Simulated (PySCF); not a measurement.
Frequency calculation, with input and output: Cu₃N

- system: Cu₃N
- method: RKS-based PBE, N def2-SVP, Cu def2-SVP; non-relativistic Hamiltonian; density fitting (PySCF 2.14.0)

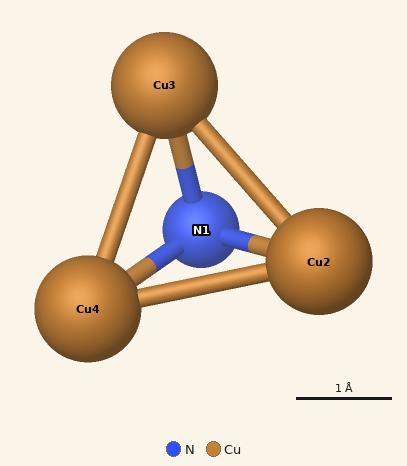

Fig. 1: The structure as given in the input (ball-and-stick view, seen on its broad side; atoms are numbered from 1 in the order of the input). Sticks mark near contacts. Bond lengths as drawn: Cu–Cu 2.49 Å and Cu–N 1.82 Å.

**Input**
```python
from pyscf import gto, scf, dft
mol = gto.M(atom='''
N      0.000001     0.000000    -1.037473
Cu     1.438764     0.000011     0.076755
Cu    -0.719391     1.246000     0.076754
Cu    -0.719373    -1.246011     0.076754''',
    basis={'N': 'def2-SVP', 'Cu': 'def2-SVP'},
    charge=0, spin=0)
mf = dft.RKS(mol, xc='PBE')
mf.grids.atom_grid = (75, 302)
aux = {'N': 'def2-universal-JKFIT', 'Cu': 'def2-universal-JKFIT'}
mf = mf.density_fit(auxbasis=aux)
mf.conv_tol = 1e-09
mf.diis_space = 10
mf.max_cycle = 60
mf.verbose = 4
mf.kernel()
```

The script is an equivalent of the set-up of the self-consistent field. The run itself was carried out by a driver, which started from the orbitals of the step before it where there was one and computed the further properties.

Run on 4 threads of AMD EPYC (Zen 3), 189 GiB of memory available, shared host.

Run as:
```bash
OMP_NUM_THREADS=4 python axn.py task.json out
```

**Log**
```
init E= -4974.73914112344
  HOMO = -0.157829850741254  LUMO = -0.105823583577684  gap/eV = 1.41516
cycle= 1 E= -4974.7391411234  delta_E= 4e-11  |g|= 8.89e-06  |ddm|= 1.02e-05
  HOMO = -0.157830960848342  LUMO = -0.105824757762019  gap/eV = 1.41516
Extra cycle  E= -4974.73914112264  delta_E= 7.63e-10  |g|= 5.61e-05  |ddm|= 6.47e-05
converged SCF energy = -4974.73914112264
```

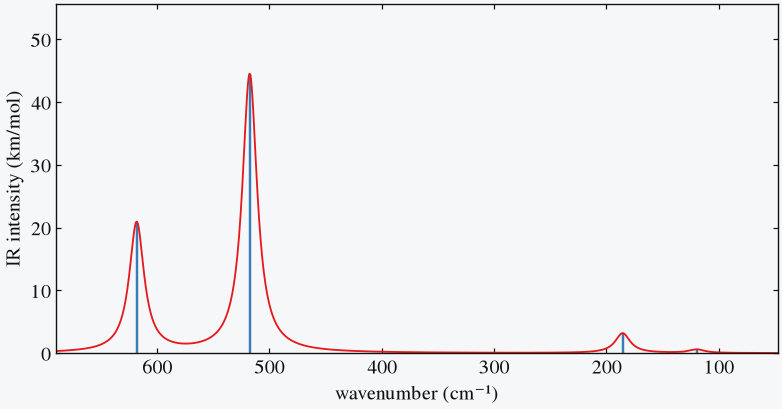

Fig. 2: Harmonic infrared spectrum, unscaled: sticks (degenerate modes added up, dark ones marked on the axis) with a Lorentzian envelope of 16 cm⁻¹ full width, scaled to the tallest stick. 6 modes from 119 to 618 cm⁻¹, none imaginary. The strongest line is at 517 cm⁻¹ (45 km/mol). All modes, in cm⁻¹ (km/mol): 119 (0.3), 119 (0.3), 186 (3.2), 517 (22), 517 (22), 618 (21).

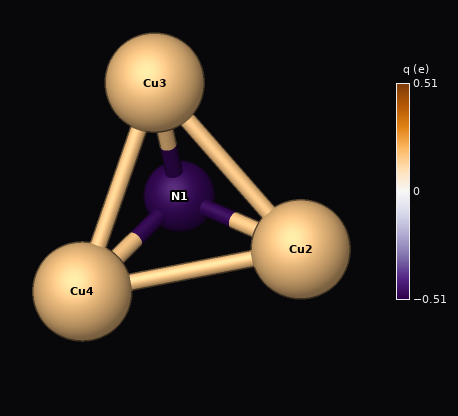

Fig. 3: Mulliken charges, as the colour of each atom (ball-and-stick view, seen on its broad side; atoms are numbered from 1 in the order of the input; Mulliken charges depend strongly on the basis). By element: N −0.49 and Cu +0.16 e.

**Summary**

- outcome: converged
- total energy: −4974.739141 hartree
- HOMO: −4.29 eV
- LUMO: −2.88 eV
- zero-point energy: 0.004732 hartree
- dipole moment: 2.96 D
- wavenumbers, lowest and highest: 119 and 618 cm⁻¹
- wall time: 2 min (CPU time 6.1 min)
- peak memory: 1.1 GiB
